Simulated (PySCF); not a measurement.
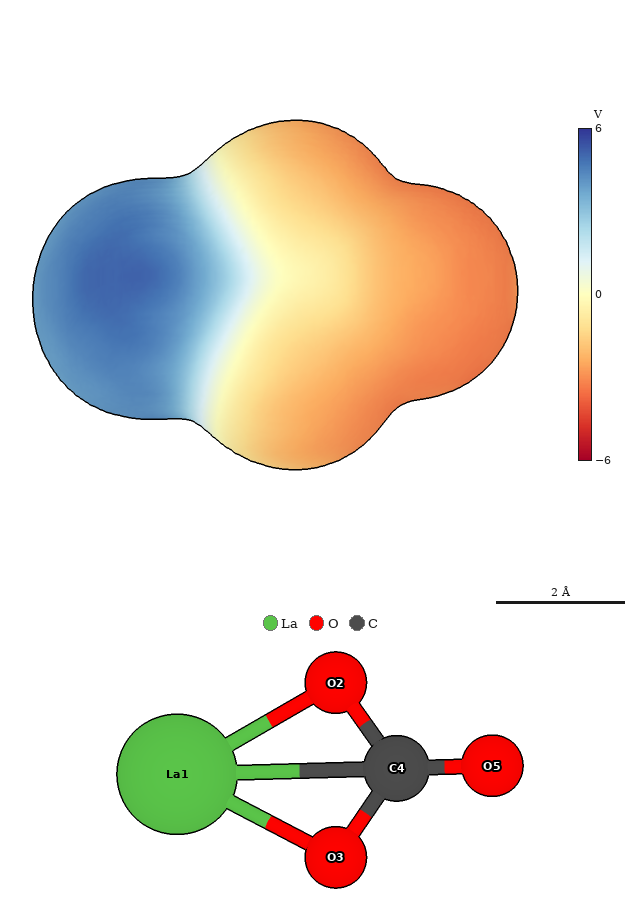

The picture shows: CLaO3. The molecular electrostatic potential painted on the density surface at 0.002 e/bohr³, seen at a tilt; the colour scale runs from red (negative) to blue (positive). The bare structure is drawn below in the same view.

Core potentials replace the inner electrons of La.

Level of theory: PySCF, RKS PBE0, La lcecp-0-SVP with ECP47, O def2-SVP, C def2-SVP; non-relativistic Hamiltonian with scalar-relativistic core potentials where named; density fitting.

```xyz
5

La    0.0000    0.0000   -0.5766
O     1.1093    0.0000    1.4186
O    -1.1093    0.0000    1.4186
C     0.0000    0.0000    2.1814
O     0.0000    0.0000    3.3859
```

Q: Which sites attract a positive test charge, and which a negative one?

A: A positive charge is drawn to the negative regions and a negative charge to the positive ones. The most negative region (about −3.3 V) lies over O5, the most positive (about +5.1 V) over La1. O5 is a likely acceptor of a hydrogen bond.

Q: How polar is the molecule by this calculation?

A: Its dipole moment is 13.52 D.

Cost: the PySCF run behind this (5 atoms in its input) took 9.3 s (wall time) on 2 threads of Arm Neoverse V1. The host was shared with other jobs.
